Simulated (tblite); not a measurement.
C₅H₆F₂O: geometry relaxation (part 1 of 2)

System: C₅H₆F₂O.
Method: GFN2-xTB geometry optimisation, gas phase (tblite 0.8.0).

It belongs to a series of runs on one base structure; here: H on C replaced by vinyl.

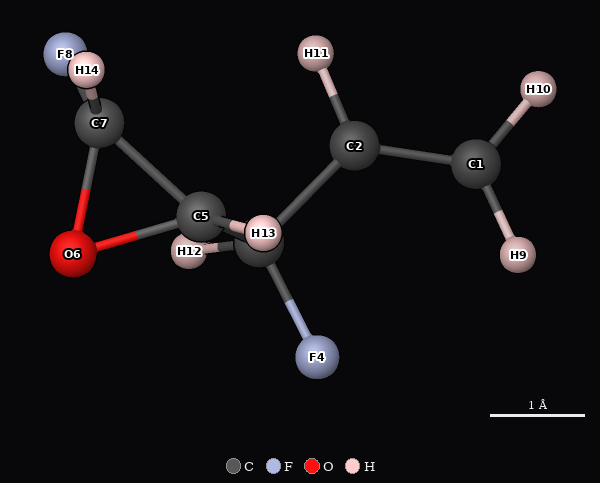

Fig. 1: The structure as given in the input (ball-and-stick view, seen at a tilt; atoms are numbered from 1 in the order of the input). Bond lengths as drawn: C–C 1.32 to 1.51 Å, C–F 1.38 to 1.39 Å, C–H 1.08 to 1.10 Å and C–O 1.43 to 1.44 Å.

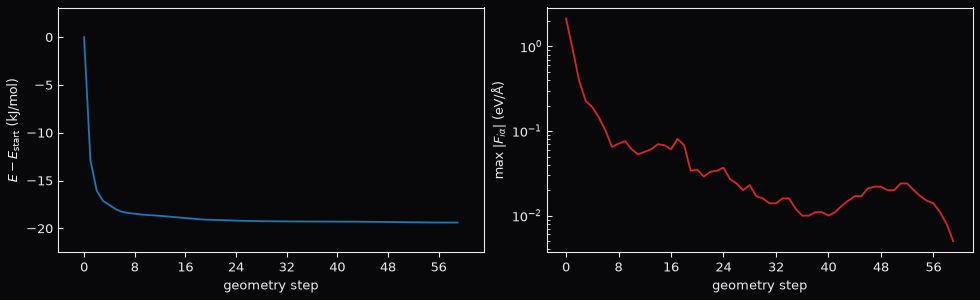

Fig. 2: Progress of the relaxation, step by step (steps are counted from 0).

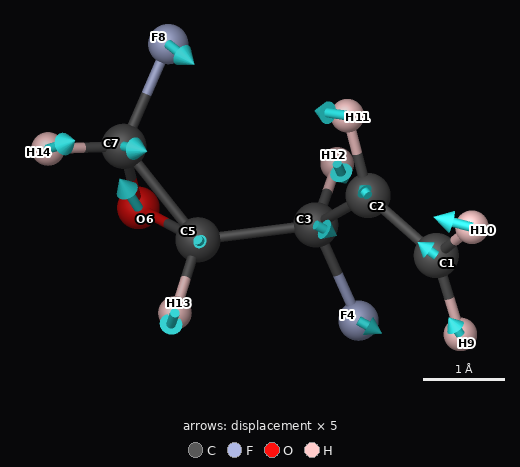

Fig. 3: The starting structure with the displacements as teal arrows, magnified 5 times (ball-and-stick view, seen at a tilt). The two geometries are laid on each other by the best rigid fit. The largest moves after the best rigid fit, 0.12 Å, are those of O6, H11, H13 and H14. Largest moves by element: O 0.12 Å, H 0.12 Å, F 0.10 Å, C 0.09 Å. Among the contacts that change: O6–C7 1.431 → 1.364 Å, C3–C5 1.482 → 1.520 Å, C7–F8 1.388 → 1.355 Å, C5–O6 1.436 → 1.411 Å. Among the angles that change: C3–C5–O6 115.2° → 118.4°, C1–C2–H11 119.0° → 122.2°, O6–C5–H13 118.3° → 115.2°. The energy falls by 19.4 kJ/mol in 59 geometry steps. The largest force component goes from 2.1 to 0.005 eV/Å. (Atoms are counted from 1 in the order of the input.)

The input that produced these results follows, with the program's output.

### Input
```
{"job": {"kind": "relax", "xc": "GFN2-xTB", "basis": "xTB"}, "charge": 0, "multiplicity": 1}
C     -2.091600     1.223500    -0.023200
C     -1.105800     0.472200     0.439100
C     -0.377500    -0.612900    -0.323400
F     -0.992400    -0.790700    -1.545600
C      1.045500    -0.299000    -0.592100
O      1.931300    -1.429300    -0.588400
C      2.082900    -0.466400     0.459200
F      1.670700    -0.840700     1.730200
H     -2.462500     1.106200    -1.037400
H     -2.581000     1.974700     0.606100
H     -0.777600     0.605300     1.475400
H     -0.489500    -1.556100     0.223300
H      1.182800     0.456400    -1.351200
H      2.964000     0.156200     0.495900
```

The first line tells a small driver script what to run in tblite; the rest is the geometry in Å.

Command:
```bash
OMP_NUM_THREADS=1 python <driver script> task.json out
```

### Log
```
step      E/eV     max force
  0    -740.88175    2.621
  1    -741.01501    1.149
  2    -741.04815    0.413
  3    -741.05922    0.303
  4    -741.06365    0.244
  5    -741.06825    0.207
  6    -741.07107    0.124
  7    -741.07239    0.093
  8    -741.07309    0.095
  9    -741.07394    0.093
 10    -741.07450    0.074
 11    -741.07494    0.063
 12    -741.07541    0.064
 13    -741.07599    0.078
 14    -741.07662    0.076
 15    -741.07721    0.074
 16    -741.07777    0.066
 17    -741.07837    0.096
 18    -741.07898    0.086
 19    -741.07943    0.045
 20    -741.07970    0.038
 21    -741.07990    0.037
 22    -741.08011    0.047
 23    -741.08035    0.040
 24    -741.08059    0.042
 25    -741.08079    0.033
 26    -741.08095    0.037
 27    -741.08109    0.029
 28    -741.08120    0.023
 29    -741.08127    0.021
 30    -741.08133    0.021
 31    -741.08138    0.018
 32    -741.08141    0.018
 33    -741.08145    0.017
 34    -741.08149    0.017
 35    -741.08153    0.014
 36    -741.08156    0.013
 37    -741.08159    0.011
 38    -741.08161    0.014
 39    -741.08163    0.014
 40    -741.08165    0.013
 41    -741.08168    0.015
 42    -741.08171    0.021
 43    -741.08175    0.024
 44    -741.08181    0.023
 45    -741.08188    0.021
 46    -741.08194    0.021
 47    -741.08201    0.022
 48    -741.08208    0.025
 49    -741.08217    0.025
 50    -741.08225    0.024
 51    -741.08232    0.025
 52    -741.08239    0.026
 53    -741.08246    0.024
 54    -741.08254    0.022
 55    -741.08259    0.016
 56    -741.08263    0.014
 57    -741.08266    0.016
 58    -741.08268    0.012
 59    -741.08270    0.007
```

### Trajectory as extended XYZ (Å, eV, eV/Å), 34 of the 60 frames kept, from step=0 to step=59
```
14
Properties=species:S:1:pos:R:3:forces:R:3 step=0 energy=-740.88175
C    -2.0916    1.2235   -0.0232   -0.1120   0.0610  -0.0300
C    -1.1058    0.4722    0.4391    0.0340   0.3630   0.5430
C    -0.3775   -0.6129   -0.3234   -1.4150   0.2240   0.2520
F    -0.9924   -0.7907   -1.5456   -0.0840  -0.1090  -0.1270
C     1.0455   -0.2990   -0.5921    1.3840  -0.6770   0.7090
O     1.9313   -1.4293   -0.5884    0.1460   2.1350   1.5140
C     2.0829   -0.4664    0.4592   -1.3190  -1.3180  -0.8520
F     1.6707   -0.8407    1.7302    0.4390   0.2080  -1.2360
H    -2.4625    1.1062   -1.0374    0.0850   0.0830   0.2840
H    -2.5810    1.9747    0.6061    0.2910  -0.4500  -0.3880
H    -0.7776    0.6053    1.4754    0.0480  -0.1800  -0.4310
H    -0.4895   -1.5561    0.2233    0.1160  -0.1340  -0.0150
H     1.1828    0.4564   -1.3512    0.2430  -0.0130  -0.2680
H     2.9640    0.1562    0.4959    0.1430  -0.1940   0.0440
14
Properties=species:S:1:pos:R:3:forces:R:3 step=2 energy=-741.04815
C    -2.0919    1.2232   -0.0228   -0.0850   0.0470  -0.0650
C    -1.1083    0.4820    0.4482    0.0060  -0.0080   0.0360
C    -0.4059   -0.6070   -0.3176   -0.1480   0.0520   0.0270
F    -0.9952   -0.7931   -1.5485   -0.1550  -0.0360  -0.0260
C     1.0562   -0.3028   -0.5848   -0.3310   0.1810   0.1680
O     1.9410   -1.3932   -0.5583    0.2580   0.0400   0.1240
C     2.0694   -0.4840    0.4523    0.1010   0.3920  -0.0380
F     1.6799   -0.8379    1.7013    0.0220  -0.1410  -0.1570
H    -2.4605    1.1081   -1.0307    0.0350   0.0150   0.0760
H    -2.5743    1.9644    0.5966    0.0550  -0.0710  -0.1170
H    -0.7748    0.6010    1.4675    0.1480  -0.0650   0.0270
H    -0.4874   -1.5599    0.2230   -0.0170  -0.0370  -0.0220
H     1.1900    0.4527   -1.3550    0.2030  -0.1350  -0.0700
H     2.9610    0.1461    0.4967   -0.0910  -0.2340   0.0360
14
Properties=species:S:1:pos:R:3:forces:R:3 step=4 energy=-741.06365
C    -2.0919    1.2225   -0.0237   -0.1300   0.1010  -0.0630
C    -1.1114    0.4847    0.4499    0.1400  -0.1640   0.1150
C    -0.4158   -0.6054   -0.3162    0.0020  -0.0460  -0.0440
F    -1.0029   -0.7949   -1.5494   -0.1260  -0.0090   0.0450
C     1.0457   -0.2959   -0.5777    0.0590  -0.0130   0.0190
O     1.9517   -1.3850   -0.5498   -0.0760   0.1150  -0.0740
C     2.0689   -0.4708    0.4504   -0.1450   0.1200   0.0120
F     1.6820   -0.8441    1.6912   -0.0180  -0.1130   0.0570
H    -2.4592    1.1088   -1.0282    0.0000  -0.0190  -0.0420
H    -2.5720    1.9615    0.5911   -0.0300   0.0700  -0.0110
H    -0.7674    0.5974    1.4679    0.0900  -0.0340  -0.0110
H    -0.4882   -1.5617    0.2217   -0.0480   0.0030  -0.0230
H     1.1999    0.4453   -1.3583    0.0890  -0.1060  -0.0400
H     2.9598    0.1370    0.4988    0.1920   0.0960   0.0590
14
Properties=species:S:1:pos:R:3:forces:R:3 step=5 energy=-741.06825
C    -2.0929    1.2231   -0.0245    0.0340  -0.0130   0.0360
C    -1.1112    0.4832    0.4522   -0.0150  -0.0510   0.0160
C    -0.4192   -0.6063   -0.3168    0.0260  -0.0290  -0.0430
F    -1.0093   -0.7958   -1.5485   -0.0960   0.0000   0.0550
C     1.0421   -0.2927   -0.5749    0.1020  -0.0770  -0.0830
O     1.9542   -1.3795   -0.5488   -0.1360   0.1450  -0.0580
C     2.0651   -0.4617    0.4506   -0.0180  -0.0090   0.0800
F     1.6824   -0.8497    1.6888   -0.0190  -0.0620   0.0610
H    -2.4589    1.1085   -1.0288   -0.0030  -0.0290  -0.0520
H    -2.5721    1.9625    0.5888   -0.0390   0.0900   0.0060
H    -0.7618    0.5952    1.4683    0.0640  -0.0230  -0.0120
H    -0.4899   -1.5623    0.2205   -0.0450  -0.0180  -0.0150
H     1.2063    0.4392   -1.3603    0.0300  -0.0420  -0.0550
H     2.9646    0.1359    0.5012    0.1150   0.1150   0.0630
14
Properties=species:S:1:pos:R:3:forces:R:3 step=7 energy=-741.07239
C    -2.0922    1.2230   -0.0236    0.0060   0.0030   0.0220
C    -1.1123    0.4801    0.4542   -0.0110   0.0010  -0.0030
C    -0.4210   -0.6080   -0.3187   -0.0020   0.0070   0.0050
F    -1.0193   -0.7966   -1.5455   -0.0540   0.0000   0.0220
C     1.0418   -0.2921   -0.5762    0.0110   0.0160  -0.0480
O     1.9520   -1.3702   -0.5501    0.0250  -0.0130   0.0090
C     2.0632   -0.4538    0.4543    0.0580  -0.0550   0.0220
F     1.6818   -0.8571    1.6893   -0.0040   0.0010   0.0100
H    -2.4584    1.1070   -1.0306    0.0260  -0.0240   0.0350
H    -2.5735    1.9671    0.5866    0.0080   0.0250  -0.0280
H    -0.7541    0.5921    1.4681    0.0260  -0.0160  -0.0290
H    -0.4932   -1.5638    0.2188   -0.0170  -0.0220  -0.0150
H     1.2129    0.4328   -1.3651   -0.0180   0.0340  -0.0650
H     2.9716    0.1392    0.5064   -0.0540   0.0430   0.0630
14
Properties=species:S:1:pos:R:3:forces:R:3 step=9 energy=-741.07394
C    -2.0918    1.2233   -0.0220    0.0100  -0.0020   0.0080
C    -1.1129    0.4786    0.4550    0.0160   0.0180  -0.0040
C    -0.4216   -0.6085   -0.3193   -0.0010  -0.0020  -0.0020
F    -1.0272   -0.7969   -1.5426   -0.0170   0.0020   0.0030
C     1.0432   -0.2911   -0.5794   -0.0100   0.0190   0.0270
O     1.9529   -1.3675   -0.5504    0.0760  -0.0540   0.0070
C     2.0651   -0.4544    0.4564   -0.0320   0.0020  -0.0500
F     1.6811   -0.8600    1.6905   -0.0040   0.0110  -0.0210
H    -2.4563    1.1045   -1.0290    0.0140  -0.0200   0.0260
H    -2.5735    1.9709    0.5839    0.0200   0.0100  -0.0170
H    -0.7491    0.5898    1.4662    0.0180  -0.0040   0.0050
H    -0.4957   -1.5658    0.2169    0.0100   0.0030  -0.0170
H     1.2141    0.4326   -1.3715   -0.0240   0.0100  -0.0110
H     2.9709    0.1440    0.5131   -0.0750   0.0070   0.0460
14
Properties=species:S:1:pos:R:3:forces:R:3 step=11 energy=-741.07494
C    -2.0908    1.2235   -0.0202    0.0190  -0.0040  -0.0010
C    -1.1120    0.4784    0.4557    0.0400   0.0090   0.0060
C    -0.4221   -0.6089   -0.3201    0.0080  -0.0080  -0.0120
F    -1.0338   -0.7969   -1.5404    0.0120   0.0050  -0.0110
C     1.0440   -0.2901   -0.5811   -0.0110  -0.0400  -0.0010
O     1.9573   -1.3677   -0.5502    0.0150   0.0090  -0.0170
C     2.0648   -0.4551    0.4557   -0.0530   0.0310  -0.0160
F     1.6802   -0.8613    1.6899   -0.0250   0.0020  -0.0220
H    -2.4540    1.1014   -1.0264   -0.0030  -0.0170  -0.0040
H    -2.5723    1.9745    0.5810    0.0210   0.0080   0.0040
H    -0.7444    0.5879    1.4650    0.0160   0.0090   0.0260
H    -0.4967   -1.5671    0.2146    0.0220   0.0100  -0.0070
H     1.2133    0.4328   -1.3764   -0.0210  -0.0270   0.0390
H     2.9658    0.1482    0.5208   -0.0390   0.0130   0.0140
14
Properties=species:S:1:pos:R:3:forces:R:3 step=13 energy=-741.07599
C    -2.0880    1.2233   -0.0184    0.0270  -0.0010  -0.0050
C    -1.1078    0.4793    0.4567    0.0290  -0.0020   0.0100
C    -0.4221   -0.6099   -0.3217   -0.0040  -0.0110  -0.0030
F    -1.0392   -0.7965   -1.5392    0.0230   0.0070  -0.0200
C     1.0433   -0.2925   -0.5836   -0.0130  -0.0540  -0.0440
O     1.9631   -1.3674   -0.5513   -0.0460   0.0610  -0.0180
C     2.0608   -0.4537    0.4542   -0.0080   0.0140   0.0440
F     1.6769   -0.8623    1.6874   -0.0580  -0.0190   0.0040
H    -2.4519    1.0967   -1.0238   -0.0050  -0.0110  -0.0070
H    -2.5689    1.9785    0.5783    0.0300  -0.0070   0.0110
H    -0.7384    0.5869    1.4659    0.0150   0.0170   0.0120
H    -0.4959   -1.5678    0.2118    0.0120  -0.0120   0.0130
H     1.2105    0.4311   -1.3782   -0.0070  -0.0200   0.0280
H     2.9567    0.1538    0.5297    0.0050   0.0390  -0.0250
14
Properties=species:S:1:pos:R:3:forces:R:3 step=14 energy=-741.07662
C    -2.0853    1.2230   -0.0174    0.0280   0.0010  -0.0060
C    -1.1042    0.4799    0.4576    0.0120  -0.0090   0.0060
C    -0.4221   -0.6109   -0.3228   -0.0130  -0.0140   0.0060
F    -1.0421   -0.7960   -1.5390    0.0220   0.0050  -0.0200
C     1.0424   -0.2953   -0.5860   -0.0100  -0.0240  -0.0380
O     1.9661   -1.3659   -0.5526   -0.0490   0.0560  -0.0040
C     2.0576   -0.4520    0.4539    0.0140  -0.0010   0.0530
F     1.6730   -0.8635    1.6858   -0.0700  -0.0270   0.0130
H    -2.4506    1.0934   -1.0223    0.0000  -0.0060   0.0020
H    -2.5658    1.9809    0.5768    0.0370  -0.0180   0.0120
H    -0.7340    0.5867    1.4670    0.0150   0.0190  -0.0050
H    -0.4949   -1.5684    0.2103   -0.0010  -0.0260   0.0220
H     1.2084    0.4294   -1.3784    0.0000   0.0010   0.0010
H     2.9507    0.1583    0.5349    0.0140   0.0440  -0.0420
14
Properties=species:S:1:pos:R:3:forces:R:3 step=16 energy=-741.07777
C    -2.0790    1.2226   -0.0160    0.0190   0.0000  -0.0060
C    -1.0972    0.4802    0.4593   -0.0170  -0.0260  -0.0080
C    -0.4228   -0.6137   -0.3245   -0.0070  -0.0200   0.0140
F    -1.0460   -0.7949   -1.5397    0.0120  -0.0040  -0.0030
C     1.0402   -0.3005   -0.5908    0.0000   0.0610   0.0260
O     1.9696   -1.3613   -0.5547   -0.0010  -0.0070   0.0290
C     2.0517   -0.4486    0.4553    0.0080  -0.0100   0.0130
F     1.6621   -0.8673    1.6836   -0.0540  -0.0150   0.0030
H    -2.4483    1.0870   -1.0192    0.0110   0.0030   0.0140
H    -2.5578    1.9841    0.5750    0.0410  -0.0210   0.0140
H    -0.7251    0.5876    1.4685    0.0170   0.0180  -0.0330
H    -0.4933   -1.5711    0.2088   -0.0240  -0.0340   0.0170
H     1.2048    0.4268   -1.3793    0.0040   0.0360  -0.0390
H     2.9404    0.1687    0.5416   -0.0090   0.0190  -0.0410
14
Properties=species:S:1:pos:R:3:forces:R:3 step=18 energy=-741.07898
C    -2.0712    1.2222   -0.0152   -0.0030  -0.0060   0.0000
C    -1.0913    0.4783    0.4604   -0.0220  -0.0340  -0.0130
C    -0.4239   -0.6183   -0.3252    0.0210  -0.0140   0.0030
F    -1.0484   -0.7942   -1.5407    0.0050  -0.0210   0.0200
C     1.0383   -0.3015   -0.5938    0.0090   0.0680   0.0520
O     1.9722   -1.3564   -0.5547    0.0240  -0.0360   0.0260
C     2.0461   -0.4459    0.4580   -0.0260   0.0090  -0.0310
F     1.6469   -0.8720    1.6815   -0.0010   0.0220  -0.0170
H    -2.4453    1.0811   -1.0154    0.0070   0.0100   0.0000
H    -2.5466    1.9856    0.5747    0.0300   0.0040   0.0220
H    -0.7150    0.5900    1.4675    0.0210   0.0070  -0.0340
H    -0.4937   -1.5764    0.2086   -0.0250  -0.0100  -0.0130
H     1.2015    0.4267   -1.3825   -0.0030   0.0270  -0.0170
H     2.9296    0.1805    0.5448   -0.0360  -0.0250   0.0010
14
Properties=species:S:1:pos:R:3:forces:R:3 step=20 energy=-741.07970
C    -2.0665    1.2215   -0.0146   -0.0130  -0.0080   0.0040
C    -1.0888    0.4751    0.4606   -0.0070  -0.0150  -0.0050
C    -0.4235   -0.6218   -0.3255    0.0110  -0.0010  -0.0060
F    -1.0497   -0.7951   -1.5401    0.0050  -0.0300   0.0090
C     1.0375   -0.2991   -0.5940   -0.0030  -0.0060  -0.0050
O     1.9745   -1.3544   -0.5534   -0.0100   0.0070  -0.0060
C     2.0419   -0.4442    0.4589   -0.0190   0.0150  -0.0070
F     1.6372   -0.8736    1.6793    0.0160   0.0350   0.0010
H    -2.4430    1.0779   -1.0131   -0.0060   0.0150  -0.0110
H    -2.5376    1.9869    0.5757    0.0220   0.0120   0.0200
H    -0.7072    0.5919    1.4646    0.0190  -0.0040  -0.0170
H    -0.4953   -1.5805    0.2077   -0.0030   0.0020  -0.0220
H     1.1991    0.4282   -1.3854   -0.0060   0.0020   0.0200
H     2.9209    0.1868    0.5472   -0.0060  -0.0230   0.0260
14
Properties=species:S:1:pos:R:3:forces:R:3 step=21 energy=-741.07990
C    -2.0657    1.2211   -0.0143   -0.0110  -0.0050   0.0040
C    -1.0884    0.4738    0.4604   -0.0010  -0.0030  -0.0040
C    -0.4231   -0.6227   -0.3257   -0.0060   0.0000  -0.0070
F    -1.0501   -0.7962   -1.5396    0.0040  -0.0290  -0.0050
C     1.0373   -0.2984   -0.5942   -0.0100  -0.0260  -0.0240
O     1.9750   -1.3539   -0.5531   -0.0210   0.0210  -0.0130
C     2.0403   -0.4435    0.4588   -0.0050   0.0090   0.0080
F     1.6352   -0.8730    1.6787    0.0090   0.0290   0.0140
H    -2.4425    1.0774   -1.0127   -0.0090   0.0160  -0.0070
H    -2.5347    1.9877    0.5764    0.0200   0.0080   0.0140
H    -0.7047    0.5921    1.4634    0.0160  -0.0070  -0.0110
H    -0.4959   -1.5815    0.2067    0.0060  -0.0020  -0.0160
H     1.1983    0.4287   -1.3858   -0.0050   0.0010   0.0220
H     2.9183    0.1877    0.5487    0.0120  -0.0100   0.0240
14
Properties=species:S:1:pos:R:3:forces:R:3 step=23 energy=-741.08035
C    -2.0641    1.2200   -0.0134    0.0010   0.0060   0.0020
C    -1.0873    0.4710    0.4598    0.0090   0.0160  -0.0070
C    -0.4230   -0.6252   -0.3267   -0.0340  -0.0080  -0.0120
F    -1.0509   -0.8005   -1.5393   -0.0090  -0.0190  -0.0340
C     1.0359   -0.2983   -0.5956   -0.0140  -0.0240  -0.0220
O     1.9753   -1.3515   -0.5532   -0.0120   0.0160  -0.0050
C     2.0362   -0.4409    0.4591    0.0190  -0.0060   0.0200
F     1.6306   -0.8701    1.6784   -0.0100   0.0100   0.0290
H    -2.4420    1.0773   -1.0119   -0.0150   0.0160   0.0120
H    -2.5265    1.9898    0.5789    0.0110  -0.0030   0.0000
H    -0.6974    0.5924    1.4599    0.0040  -0.0120  -0.0020
H    -0.4966   -1.5842    0.2038    0.0210  -0.0150   0.0070
H     1.1962    0.4300   -1.3856   -0.0040   0.0090   0.0060
H     2.9131    0.1897    0.5536    0.0330   0.0120   0.0060
14
Properties=species:S:1:pos:R:3:forces:R:3 step=25 energy=-741.08079
C    -2.0624    1.2193   -0.0125    0.0140   0.0170   0.0010
C    -1.0858    0.4688    0.4584    0.0100   0.0070  -0.0160
C    -0.4247   -0.6286   -0.3287   -0.0140  -0.0160  -0.0180
F    -1.0518   -0.8064   -1.5412   -0.0190  -0.0050  -0.0270
C     1.0336   -0.2992   -0.5976    0.0010   0.0110   0.0170
O     1.9748   -1.3484   -0.5534    0.0190  -0.0140   0.0190
C     2.0326   -0.4382    0.4603    0.0120  -0.0040   0.0040
F     1.6251   -0.8662    1.6799   -0.0090   0.0000   0.0090
H    -2.4428    1.0787   -1.0105   -0.0200   0.0110   0.0220
H    -2.5172    1.9916    0.5819   -0.0060   0.0040  -0.0050
H    -0.6899    0.5920    1.4561   -0.0070  -0.0160  -0.0030
H    -0.4961   -1.5880    0.2015    0.0170  -0.0110   0.0130
H     1.1937    0.4320   -1.3847   -0.0070   0.0070  -0.0060
H     2.9101    0.1921    0.5583    0.0110   0.0090  -0.0100
```

Run time: the GFN2-xTB geometry optimisation behind this (14 atoms in its input) took 0.24 s on one thread of Arm Neoverse V2, with a peak memory of 0.18 GiB. The host was shared with other jobs, which can slow a run.
